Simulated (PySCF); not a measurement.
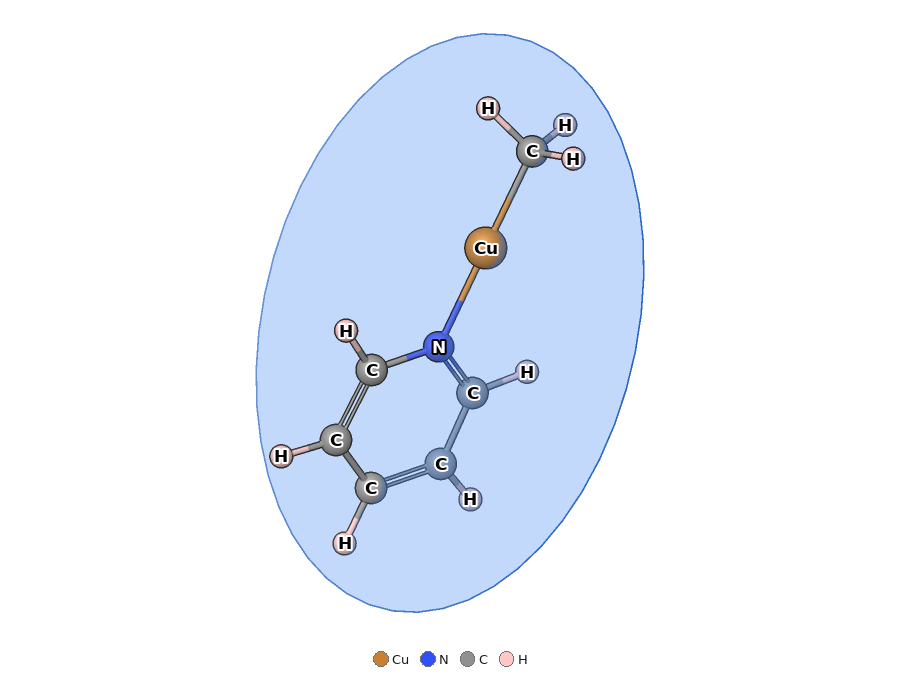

All proper rotation axes (lines) and mirror planes (discs) of the structure are drawn in. Depth is shown by fading: the farther an atom, the more it takes the colour of the background. Charge 0, singlet. Computed geometry: PBE0-D3(BJ)/def2-SVP optimisation. No frequency run is at hand to confirm it as a minimum. Other spin states may lie lower.

Question: Name the symmetry elements and the point group.

Answer: It has 1 mirror plane. Point group Cs. The group has 2 operations. The geometry is achiral, and symmetry allows a dipole moment.

Timing: the PBE0-D3(BJ)/def2-SVP geometry optimisation behind this (16 atoms in its input) needed 3.3 min of wall time on one thread of Arm Neoverse V1, with a peak memory of 0.73 GiB. The host was shared with other jobs.
